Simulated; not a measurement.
Molecular dynamics of C₂H₈BClO₂ (part 1 of 3)

C₂H₈BClO₂, computed with RKS PBE0-D4/def2-SVP.

It belongs to a series of runs on one base structure; here: dynamics from the highest image of the converged band. Figures and captions count atoms from 1; the log counts them from 0 in places.

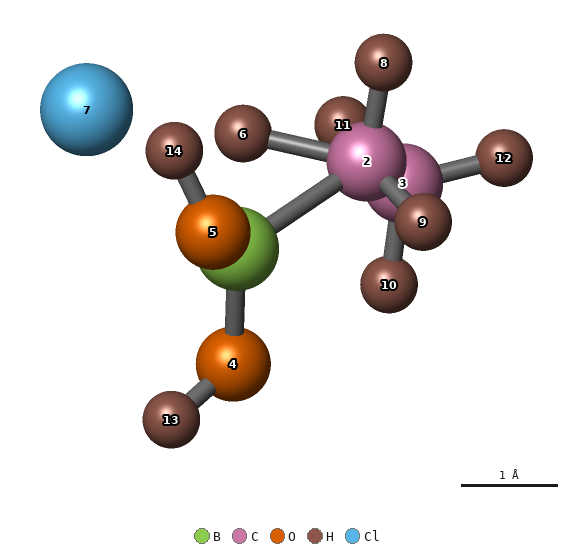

The starting structure (ball-and-stick view, seen at a tilt; atoms are numbered from 1 in the order of the input). Bond lengths as drawn: B–C 1.77 Å, B–O 1.35 to 1.36 Å, C–C 1.52 Å, C–H 1.10 to 1.33 Å and H–O 0.96 Å.

**Input file**
```yaml
crystal:
  periodic: [false, false, false]
  atoms:
    - { symbol: B, position_ang: [-1.066722, 0.024373, 0.203102] }
    - { symbol: C, position_ang: [0.632604, -0.457417, 0.320699] }
    - { symbol: C, position_ang: [1.556712, -0.202364, -0.854961] }
    - { symbol: O, position_ang: [-1.431122, -0.087415, -1.095767] }
    - { symbol: O, position_ang: [-1.879986, -0.304773, 1.247063] }
    - { symbol: H, position_ang: [0.144775, 0.757733, 0.524844] }
    - { symbol: Cl, position_ang: [-0.550494, 2.250371, 0.705013] }
    - { symbol: H, position_ang: [1.132318, -0.397054, 1.301015] }
    - { symbol: H, position_ang: [0.195761, -1.472081, 0.291888] }
    - { symbol: H, position_ang: [1.013851, -0.330607, -1.801018] }
    - { symbol: H, position_ang: [1.948519, 0.825365, -0.828455] }
    - { symbol: H, position_ang: [2.411142, -0.894269, -0.844726] }
    - { symbol: H, position_ang: [-2.378635, 0.053063, -1.19799] }
    - { symbol: H, position_ang: [-1.728624, 0.235176, 2.029194] }
basis:
  gaussian: { orbitals: def2-SVP }
hamiltonian:
  xc: pbe0
  dispersion: d4
md:
  timestep: 0.5
  n_steps: 200
  ensemble: nve
  temperature: 100.0
  initial_velocities: maxwell_boltzmann
  seed: 5767
```

Command:
```bash
dft run input.yaml --threads 4 --pin off --max-ram 5120MiB --backend cpu --events-out ev --progress --plain --runs-dir out
```

**The program's output**
```
Engine: dft, aarch64-unknown-linux-gnu
Functional definition: PBE0
  parameter a = 0.25
  parameter kappa = 0.804
  parameter beta = 0.06672455060314922
  exchange = (1 - a)*pbe_x(kappa = kappa, mu = beta*pi^2/3) + a*exact_x
  correlation = pbe_c(beta = beta)
1388 factors; integrals over basis functions are off by at most 3.8e-4 eV
mean field evaluation 1: about -19469.4980 eV, gradient 6.8e1 eV
mean field evaluation 2: about -19463.4838 eV, gradient 8.8e1 eV
mean field evaluation 4: about -19478.4705 eV, gradient 2.3e0 eV
mean field evaluation 8: about -19478.5354 eV, gradient 2.5e-1 eV
mean field evaluation 16: about -19478.5356 eV, gradient 2.1e-5 eV
mean field -19478.53558030 eV, -715.8229795504 hartree, gradient 2.1e-5 eV, S^2 0.000000; 0 other end points of the search recorded, 0 dependent functions left out
the calculation of the forces begins
reference -19478.53560734 eV, -715.8229805441 hartree; 29, 29 occupied and 99, 99 virtual orbitals, 1388 factors
md step     0: t =     0.00 fs  T =   100.0 K  F+E_penalty+E_count = -19478.79098434 eV  E_kin = 0.155112 eV  conserved = -19478.63587234 eV  (28 SCF iters)
these checks for a lower state are left out or cut short: starts, cluster_reference, orbital_swaps, neighbouring_geometries, increment
1388 factors; integrals over basis functions are off by at most 3.9e-4 eV
mean field -19478.52824041 eV, -715.8227098143 hartree, gradient 9.6e-6 eV, S^2 0.000000; 0 other end points of the search recorded, 0 dependent functions left out
the calculation of the forces begins
reference -19478.52826748 eV, -715.8227108093 hartree; 29, 29 occupied and 99, 99 virtual orbitals, 1388 factors
md step     1: t =     0.50 fs  T =    95.4 K  F+E_penalty+E_count = -19478.78372663 eV  E_kin = 0.147997 eV  conserved = -19478.63573001 eV  (32 SCF iters)
[... from here on the SCF iterations and repeated set-up lines of each step are left out, up to the last step ...]
md step     2: t =     1.00 fs  T =    83.7 K  F+E_penalty+E_count = -19478.76497416 eV  E_kin = 0.129772 eV  conserved = -19478.63520195 eV  (32 SCF iters)
md step     3: t =     1.50 fs  T =    70.0 K  F+E_penalty+E_count = -19478.74306776 eV  E_kin = 0.108506 eV  conserved = -19478.63456211 eV  (32 SCF iters)
md step     4: t =     2.00 fs  T =    60.4 K  F+E_penalty+E_count = -19478.72784702 eV  E_kin = 0.093625 eV  conserved = -19478.63422211 eV  (25 SCF iters)
md step     5: t =     2.50 fs  T =    58.1 K  F+E_penalty+E_count = -19478.72450647 eV  E_kin = 0.090107 eV  conserved = -19478.63439984 eV  (24 SCF iters)
md step     6: t =     3.00 fs  T =    61.5 K  F+E_penalty+E_count = -19478.73039128 eV  E_kin = 0.095468 eV  conserved = -19478.63492327 eV  (25 SCF iters)
md step     7: t =     3.50 fs  T =    65.8 K  F+E_penalty+E_count = -19478.73748713 eV  E_kin = 0.102079 eV  conserved = -19478.63540793 eV  (31 SCF iters)
md step     8: t =     4.00 fs  T =    66.1 K  F+E_penalty+E_count = -19478.73813693 eV  E_kin = 0.102558 eV  conserved = -19478.63557910 eV  (32 SCF iters)
md step     9: t =     4.50 fs  T =    60.6 K  F+E_penalty+E_count = -19478.72933670 eV  E_kin = 0.093931 eV  conserved = -19478.63540592 eV  (32 SCF iters)
md step    10: t =     5.00 fs  T =    50.6 K  F+E_penalty+E_count = -19478.71344268 eV  E_kin = 0.078418 eV  conserved = -19478.63502419 eV  (32 SCF iters)
md step    11: t =     5.50 fs  T =    39.7 K  F+E_penalty+E_count = -19478.69621102 eV  E_kin = 0.061596 eV  conserved = -19478.63461492 eV  (25 SCF iters)
md step    12: t =     6.00 fs  T =    32.0 K  F+E_penalty+E_count = -19478.68397315 eV  E_kin = 0.049642 eV  conserved = -19478.63433130 eV  (23 SCF iters)
md step    13: t =     6.50 fs  T =    30.2 K  F+E_penalty+E_count = -19478.68115776 eV  E_kin = 0.046888 eV  conserved = -19478.63427012 eV  (23 SCF iters)
md step    14: t =     7.00 fs  T =    35.0 K  F+E_penalty+E_count = -19478.68871747 eV  E_kin = 0.054262 eV  conserved = -19478.63445533 eV  (24 SCF iters)
md step    15: t =     7.50 fs  T =    44.4 K  F+E_penalty+E_count = -19478.70374758 eV  E_kin = 0.068918 eV  conserved = -19478.63482984 eV  (25 SCF iters)
md step    16: t =     8.00 fs  T =    54.9 K  F+E_penalty+E_count = -19478.72044327 eV  E_kin = 0.085188 eV  conserved = -19478.63525533 eV  (32 SCF iters)
md step    17: t =     8.50 fs  T =    62.4 K  F+E_penalty+E_count = -19478.73234300 eV  E_kin = 0.096805 eV  conserved = -19478.63553755 eV  (32 SCF iters)
md step    18: t =     9.00 fs  T =    64.4 K  F+E_penalty+E_count = -19478.73537332 eV  E_kin = 0.099873 eV  conserved = -19478.63550032 eV  (32 SCF iters)
md step    19: t =     9.50 fs  T =    61.5 K  F+E_penalty+E_count = -19478.73045384 eV  E_kin = 0.095338 eV  conserved = -19478.63511623 eV  (29 SCF iters)
md step    20: t =    10.00 fs  T =    57.4 K  F+E_penalty+E_count = -19478.72370051 eV  E_kin = 0.089093 eV  conserved = -19478.63460709 eV  (32 SCF iters)
md step    21: t =    10.50 fs  T =    57.1 K  F+E_penalty+E_count = -19478.72292141 eV  E_kin = 0.088574 eV  conserved = -19478.63434711 eV  (25 SCF iters)
md step    22: t =    11.00 fs  T =    62.8 K  F+E_penalty+E_count = -19478.73203896 eV  E_kin = 0.097486 eV  conserved = -19478.63455338 eV  (25 SCF iters)
md step    23: t =    11.50 fs  T =    72.8 K  F+E_penalty+E_count = -19478.74792419 eV  E_kin = 0.112851 eV  conserved = -19478.63507308 eV  (32 SCF iters)
md step    24: t =    12.00 fs  T =    81.9 K  F+E_penalty+E_count = -19478.76262530 eV  E_kin = 0.127093 eV  conserved = -19478.63553241 eV  (32 SCF iters)
md step    25: t =    12.50 fs  T =    85.9 K  F+E_penalty+E_count = -19478.76890536 eV  E_kin = 0.133245 eV  conserved = -19478.63566079 eV  (32 SCF iters)
md step    26: t =    13.00 fs  T =    83.2 K  F+E_penalty+E_count = -19478.76444598 eV  E_kin = 0.129006 eV  conserved = -19478.63543957 eV  (32 SCF iters)
md step    27: t =    13.50 fs  T =    75.6 K  F+E_penalty+E_count = -19478.75235377 eV  E_kin = 0.117328 eV  conserved = -19478.63502581 eV  (31 SCF iters)
md step    28: t =    14.00 fs  T =    67.2 K  F+E_penalty+E_count = -19478.73888171 eV  E_kin = 0.104265 eV  conserved = -19478.63461641 eV  (32 SCF iters)
md step    29: t =    14.50 fs  T =    61.9 K  F+E_penalty+E_count = -19478.73036724 eV  E_kin = 0.096003 eV  conserved = -19478.63436382 eV  (24 SCF iters)
md step    30: t =    15.00 fs  T =    62.2 K  F+E_penalty+E_count = -19478.73076652 eV  E_kin = 0.096419 eV  conserved = -19478.63434715 eV  (25 SCF iters)
md step    31: t =    15.50 fs  T =    68.2 K  F+E_penalty+E_count = -19478.74034586 eV  E_kin = 0.105779 eV  conserved = -19478.63456655 eV  (25 SCF iters)
md step    32: t =    16.00 fs  T =    77.8 K  F+E_penalty+E_count = -19478.75567574 eV  E_kin = 0.120732 eV  conserved = -19478.63494391 eV  (32 SCF iters)
md step    33: t =    16.50 fs  T =    87.4 K  F+E_penalty+E_count = -19478.77091335 eV  E_kin = 0.135583 eV  conserved = -19478.63533083 eV  (32 SCF iters)
md step    34: t =    17.00 fs  T =    93.3 K  F+E_penalty+E_count = -19478.78021368 eV  E_kin = 0.144680 eV  conserved = -19478.63553350 eV  (32 SCF iters)
md step    35: t =    17.50 fs  T =    93.7 K  F+E_penalty+E_count = -19478.78077301 eV  E_kin = 0.145388 eV  conserved = -19478.63538550 eV  (32 SCF iters)
md step    36: t =    18.00 fs  T =    90.5 K  F+E_penalty+E_count = -19478.77527758 eV  E_kin = 0.140399 eV  conserved = -19478.63487892 eV  (32 SCF iters)
md step    37: t =    18.50 fs  T =    88.7 K  F+E_penalty+E_count = -19478.77178500 eV  E_kin = 0.137518 eV  conserved = -19478.63426725 eV  (32 SCF iters)
md step    38: t =    19.00 fs  T =    94.0 K  F+E_penalty+E_count = -19478.77972424 eV  E_kin = 0.145766 eV  conserved = -19478.63395862 eV  (31 SCF iters)
md step    39: t =    19.50 fs  T =   109.3 K  F+E_penalty+E_count = -19478.80379592 eV  E_kin = 0.169608 eV  conserved = -19478.63418838 eV  (29 SCF iters)
md step    40: t =    20.00 fs  T =   132.6 K  F+E_penalty+E_count = -19478.84054327 eV  E_kin = 0.205750 eV  conserved = -19478.63479314 eV  (31 SCF iters)
md step    41: t =    20.50 fs  T =   158.2 K  F+E_penalty+E_count = -19478.88074608 eV  E_kin = 0.245374 eV  conserved = -19478.63537197 eV  (31 SCF iters)
md step    42: t =    21.00 fs  T =   180.4 K  F+E_penalty+E_count = -19478.91538723 eV  E_kin = 0.279757 eV  conserved = -19478.63562994 eV  (31 SCF iters, 3 dispersion substeps)
md step    43: t =    21.50 fs  T =   196.5 K  F+E_penalty+E_count = -19478.94026423 eV  E_kin = 0.304731 eV  conserved = -19478.63553340 eV  (31 SCF iters, 3 dispersion substeps)
md step    44: t =    22.00 fs  T =   207.3 K  F+E_penalty+E_count = -19478.95675356 eV  E_kin = 0.321520 eV  conserved = -19478.63523347 eV  (31 SCF iters, 3 dispersion substeps)
md step    45: t =    22.50 fs  T =   215.8 K  F+E_penalty+E_count = -19478.96965251 eV  E_kin = 0.334729 eV  conserved = -19478.63492368 eV  (31 SCF iters, 3 dispersion substeps)
md step    46: t =    23.00 fs  T =   225.3 K  F+E_penalty+E_count = -19478.98417945 eV  E_kin = 0.349431 eV  conserved = -19478.63474864 eV  (30 SCF iters, 3 dispersion substeps)
md step    47: t =    23.50 fs  T =   237.8 K  F+E_penalty+E_count = -19479.00361496 eV  E_kin = 0.368846 eV  conserved = -19478.63476909 eV  (31 SCF iters, 3 dispersion substeps)
md step    48: t =    24.00 fs  T =   253.5 K  F+E_penalty+E_count = -19479.02824184 eV  E_kin = 0.393286 eV  conserved = -19478.63495558 eV  (31 SCF iters, 3 dispersion substeps)
md step    49: t =    24.50 fs  T =   271.1 K  F+E_penalty+E_count = -19479.05571295 eV  E_kin = 0.420505 eV  conserved = -19478.63520828 eV  (31 SCF iters, 3 dispersion substeps)
md step    50: t =    25.00 fs  T =   288.3 K  F+E_penalty+E_count = -19479.08256217 eV  E_kin = 0.447166 eV  conserved = -19478.63539645 eV  (31 SCF iters, 3 dispersion substeps)
md step    51: t =    25.50 fs  T =   303.6 K  F+E_penalty+E_count = -19479.10625236 eV  E_kin = 0.470847 eV  conserved = -19478.63540508 eV  (31 SCF iters, 3 dispersion substeps)
md step    52: t =    26.00 fs  T =   317.1 K  F+E_penalty+E_count = -19479.12699448 eV  E_kin = 0.491809 eV  conserved = -19478.63518531 eV  (31 SCF iters, 3 dispersion substeps)
md step    53: t =    26.50 fs  T =   331.2 K  F+E_penalty+E_count = -19479.14847426 eV  E_kin = 0.513659 eV  conserved = -19478.63481556 eV  (31 SCF iters, 3 dispersion substeps)
md step    54: t =    27.00 fs  T =   349.4 K  F+E_penalty+E_count = -19479.17653024 eV  E_kin = 0.541997 eV  conserved = -19478.63453285 eV  (31 SCF iters, 3 dispersion substeps)
md step    55: t =    27.50 fs  T =   374.5 K  F+E_penalty+E_count = -19479.21546294 eV  E_kin = 0.580841 eV  conserved = -19478.63462177 eV  (31 SCF iters, 3 dispersion substeps)
md step    56: t =    28.00 fs  T =   405.3 K  F+E_penalty+E_count = -19479.26381650 eV  E_kin = 0.628660 eV  conserved = -19478.63515645 eV  (31 SCF iters, 3 dispersion substeps)
md step    57: t =    28.50 fs  T =   436.8 K  F+E_penalty+E_count = -19479.31336392 eV  E_kin = 0.677495 eV  conserved = -19478.63586904 eV  (31 SCF iters, 3 dispersion substeps)
md step    58: t =    29.00 fs  T =   462.1 K  F+E_penalty+E_count = -19479.35309330 eV  E_kin = 0.716743 eV  conserved = -19478.63635019 eV  (28 SCF iters, 3 dispersion substeps)
md step    59: t =    29.50 fs  T =   476.4 K  F+E_penalty+E_count = -19479.37534454 eV  E_kin = 0.738981 eV  conserved = -19478.63636354 eV  (31 SCF iters, 3 dispersion substeps)
md step    60: t =    30.00 fs  T =   479.4 K  F+E_penalty+E_count = -19479.37954719 eV  E_kin = 0.743594 eV  conserved = -19478.63595298 eV  (31 SCF iters, 3 dispersion substeps)
md step    61: t =    30.50 fs  T =   474.8 K  F+E_penalty+E_count = -19479.37179101 eV  E_kin = 0.736459 eV  conserved = -19478.63533203 eV  (31 SCF iters, 3 dispersion substeps)
md step    62: t =    31.00 fs  T =   468.6 K  F+E_penalty+E_count = -19479.36165480 eV  E_kin = 0.726916 eV  conserved = -19478.63473838 eV  (31 SCF iters, 3 dispersion substeps)
md step    63: t =    31.50 fs  T =   466.8 K  F+E_penalty+E_count = -19479.35848158 eV  E_kin = 0.724131 eV  conserved = -19478.63435027 eV  (31 SCF iters, 3 dispersion substeps)
md step    64: t =    32.00 fs  T =   473.3 K  F+E_penalty+E_count = -19479.36847127 eV  E_kin = 0.734208 eV  conserved = -19478.63426363 eV  (31 SCF iters, 3 dispersion substeps)
md step    65: t =    32.50 fs  T =   489.1 K  F+E_penalty+E_count = -19479.39308123 eV  E_kin = 0.758591 eV  conserved = -19478.63448981 eV  (31 SCF iters, 3 dispersion substeps)
md step    66: t =    33.00 fs  T =   511.8 K  F+E_penalty+E_count = -19479.42881941 eV  E_kin = 0.793859 eV  conserved = -19478.63496037 eV  (31 SCF iters, 3 dispersion substeps)
md step    67: t =    33.50 fs  T =   536.9 K  F+E_penalty+E_count = -19479.46837057 eV  E_kin = 0.832837 eV  conserved = -19478.63553328 eV  (31 SCF iters, 3 dispersion substeps)
md step    68: t =    34.00 fs  T =   558.9 K  F+E_penalty+E_count = -19479.50292122 eV  E_kin = 0.866912 eV  conserved = -19478.63600957 eV  (31 SCF iters, 3 dispersion substeps)
md step    69: t =    34.50 fs  T =   573.2 K  F+E_penalty+E_count = -19479.52532671 eV  E_kin = 0.889139 eV  conserved = -19478.63618727 eV  (30 SCF iters, 3 dispersion substeps)
md step    70: t =    35.00 fs  T =   578.4 K  F+E_penalty+E_count = -19479.53316905 eV  E_kin = 0.897195 eV  conserved = -19478.63597400 eV  (31 SCF iters, 3 dispersion substeps)
md step    71: t =    35.50 fs  T =   576.7 K  F+E_penalty+E_count = -19479.52999784 eV  E_kin = 0.894506 eV  conserved = -19478.63549220 eV  (31 SCF iters, 3 dispersion substeps)
md step    72: t =    36.00 fs  T =   572.7 K  F+E_penalty+E_count = -19479.52332832 eV  E_kin = 0.888297 eV  conserved = -19478.63503155 eV  (31 SCF iters, 3 dispersion substeps)
md step    73: t =    36.50 fs  T =   570.8 K  F+E_penalty+E_count = -19479.52025761 eV  E_kin = 0.885436 eV  conserved = -19478.63482132 eV  (31 SCF iters, 3 dispersion substeps)
md step    74: t =    37.00 fs  T =   573.2 K  F+E_penalty+E_count = -19479.52400537 eV  E_kin = 0.889141 eV  conserved = -19478.63486397 eV  (30 SCF iters, 3 dispersion substeps)
md step    75: t =    37.50 fs  T =   579.4 K  F+E_penalty+E_count = -19479.53376210 eV  E_kin = 0.898738 eV  conserved = -19478.63502419 eV  (31 SCF iters, 3 dispersion substeps)
md step    76: t =    38.00 fs  T =   587.6 K  F+E_penalty+E_count = -19479.54670149 eV  E_kin = 0.911499 eV  conserved = -19478.63520220 eV  (31 SCF iters, 3 dispersion substeps)
md step    77: t =    38.50 fs  T =   595.9 K  F+E_penalty+E_count = -19479.55969715 eV  E_kin = 0.924337 eV  conserved = -19478.63536026 eV  (29 SCF iters, 3 dispersion substeps)
md step    78: t =    39.00 fs  T =   602.6 K  F+E_penalty+E_count = -19479.57012262 eV  E_kin = 0.934661 eV  conserved = -19478.63546117 eV  (30 SCF iters, 3 dispersion substeps)
md step    79: t =    39.50 fs  T =   606.6 K  F+E_penalty+E_count = -19479.57643268 eV  E_kin = 0.940965 eV  conserved = -19478.63546791 eV  (31 SCF iters, 3 dispersion substeps)
md step    80: t =    40.00 fs  T =   608.1 K  F+E_penalty+E_count = -19479.57859621 eV  E_kin = 0.943205 eV  conserved = -19478.63539171 eV  (31 SCF iters, 3 dispersion substeps)
md step    81: t =    40.50 fs  T =   607.6 K  F+E_penalty+E_count = -19479.57781789 eV  E_kin = 0.942516 eV  conserved = -19478.63530204 eV  (31 SCF iters, 3 dispersion substeps)
md step    82: t =    41.00 fs  T =   606.1 K  F+E_penalty+E_count = -19479.57546848 eV  E_kin = 0.940189 eV  conserved = -19478.63527948 eV  (31 SCF iters, 3 dispersion substeps)
md step    83: t =    41.50 fs  T =   603.8 K  F+E_penalty+E_count = -19479.57191151 eV  E_kin = 0.936556 eV  conserved = -19478.63535599 eV  (31 SCF iters, 3 dispersion substeps)
md step    84: t =    42.00 fs  T =   600.0 K  F+E_penalty+E_count = -19479.56609305 eV  E_kin = 0.930611 eV  conserved = -19478.63548194 eV  (31 SCF iters, 3 dispersion substeps)
md step    85: t =    42.50 fs  T =   593.7 K  F+E_penalty+E_count = -19479.55637396 eV  E_kin = 0.920840 eV  conserved = -19478.63553352 eV  (31 SCF iters, 3 dispersion substeps)
md step    86: t =    43.00 fs  T =   584.8 K  F+E_penalty+E_count = -19479.54244719 eV  E_kin = 0.907077 eV  conserved = -19478.63536988 eV  (31 SCF iters, 3 dispersion substeps)
md step    87: t =    43.50 fs  T =   575.3 K  F+E_penalty+E_count = -19479.52737158 eV  E_kin = 0.892420 eV  conserved = -19478.63495147 eV  (31 SCF iters, 3 dispersion substeps)
md step    88: t =    44.00 fs  T =   569.6 K  F+E_penalty+E_count = -19479.51792476 eV  E_kin = 0.883468 eV  conserved = -19478.63445719 eV  (31 SCF iters, 3 dispersion substeps)
md step    89: t =    44.50 fs  T =   572.1 K  F+E_penalty+E_count = -19479.52168810 eV  E_kin = 0.887444 eV  conserved = -19478.63424458 eV  (31 SCF iters, 3 dispersion substeps)
md step    90: t =    45.00 fs  T =   584.8 K  F+E_penalty+E_count = -19479.54168229 eV  E_kin = 0.907105 eV  conserved = -19478.63457776 eV  (31 SCF iters, 3 dispersion substeps)
md step    91: t =    45.50 fs  T =   604.2 K  F+E_penalty+E_count = -19479.57256439 eV  E_kin = 0.937202 eV  conserved = -19478.63536252 eV  (31 SCF iters, 3 dispersion substeps)
md step    92: t =    46.00 fs  T =   622.8 K  F+E_penalty+E_count = -19479.60215750 eV  E_kin = 0.965989 eV  conserved = -19478.63616882 eV  (31 SCF iters, 3 dispersion substeps)
md step    93: t =    46.50 fs  T =   632.5 K  F+E_penalty+E_count = -19479.61772292 eV  E_kin = 0.981131 eV  conserved = -19478.63659239 eV  (31 SCF iters, 3 dispersion substeps)
md step    94: t =    47.00 fs  T =   629.2 K  F+E_penalty+E_count = -19479.61235408 eV  E_kin = 0.975915 eV  conserved = -19478.63643931 eV  (30 SCF iters, 3 dispersion substeps)
md step    95: t =    47.50 fs  T =   613.9 K  F+E_penalty+E_count = -19479.58803975 eV  E_kin = 0.952254 eV  conserved = -19478.63578597 eV  (31 SCF iters, 3 dispersion substeps)
md step    96: t =    48.00 fs  T =   592.9 K  F+E_penalty+E_count = -19479.55456300 eV  E_kin = 0.919659 eV  conserved = -19478.63490352 eV  (29 SCF iters, 3 dispersion substeps)
md step    97: t =    48.50 fs  T =   574.5 K  F+E_penalty+E_count = -19479.52529827 eV  E_kin = 0.891139 eV  conserved = -19478.63415931 eV  (31 SCF iters, 3 dispersion substeps)
md step    98: t =    49.00 fs  T =   565.8 K  F+E_penalty+E_count = -19479.51154227 eV  E_kin = 0.877665 eV  conserved = -19478.63387767 eV  (31 SCF iters, 3 dispersion substeps)
md step    99: t =    49.50 fs  T =   569.5 K  F+E_penalty+E_count = -19479.51759096 eV  E_kin = 0.883408 eV  conserved = -19478.63418284 eV  (31 SCF iters, 3 dispersion substeps)
md step   100: t =    50.00 fs  T =   582.8 K  F+E_penalty+E_count = -19479.53887281 eV  E_kin = 0.903941 eV  conserved = -19478.63493135 eV  (31 SCF iters, 3 dispersion substeps)
md step   101: t =    50.50 fs  T =   598.5 K  F+E_penalty+E_count = -19479.56411283 eV  E_kin = 0.928323 eV  conserved = -19478.63579021 eV  (31 SCF iters, 3 dispersion substeps)
md step   102: t =    51.00 fs  T =   608.6 K  F+E_penalty+E_count = -19479.58039612 eV  E_kin = 0.944003 eV  conserved = -19478.63639264 eV  (31 SCF iters, 3 dispersion substeps)
md step   103: t =    51.50 fs  T =   607.5 K  F+E_penalty+E_count = -19479.57880029 eV  E_kin = 0.942320 eV  conserved = -19478.63648068 eV  (31 SCF iters, 3 dispersion substeps)
```

The PBE0-D4/def2-SVP dynamics run behind this (14 atoms in its input) took 13 min on 4 threads of Arm Neoverse N1, with a peak memory of 0.32 GiB. The host was shared, and the program was a development build.
